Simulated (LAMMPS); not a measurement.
# From melt to solid: 56P₂O₅–28Na₂O–16Al₂O₃ (mol %) glass

139 atoms are held at 4000 K as a melt and then, over the shaded 18.5 ps, cooled to 300 K at 200 K/ps at fixed volume, with the pair potential of Pedone and co-workers (2006) in LAMMPS; after 10 ps more at zero pressure the cell has 2.50 g/cm³. Dots are single snapshots, and so few atoms make the temperature jump about.

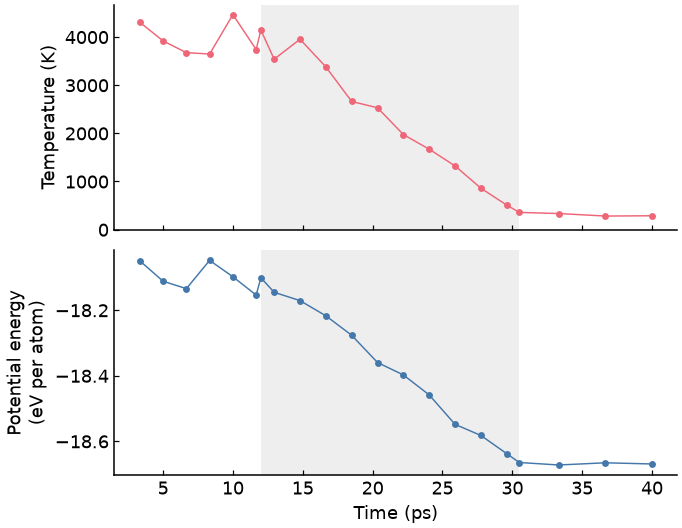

From the melt to the end the potential energy falls by 0.56 eV per atom. Atoms that swing about fixed places lose 3/2 k_B of it for each kelvin, 0.47 eV from the mean 3932 K of the melt to 285 K; the other 0.09 eV goes with the change of structure, and with the wider swings of a melt. 200 K/ps is 2 × 10¹⁴ K/s, far faster than a real melt is cooled.

Values given without a source come from calculations.

Cost of the run (LAMMPS, preparing the cell, Na14Al8P28O89, 139 atoms): 32 s of wall time on 1 thread of Intel Xeon at 2.80GHz (Skylake/Cascade Lake), shared host.
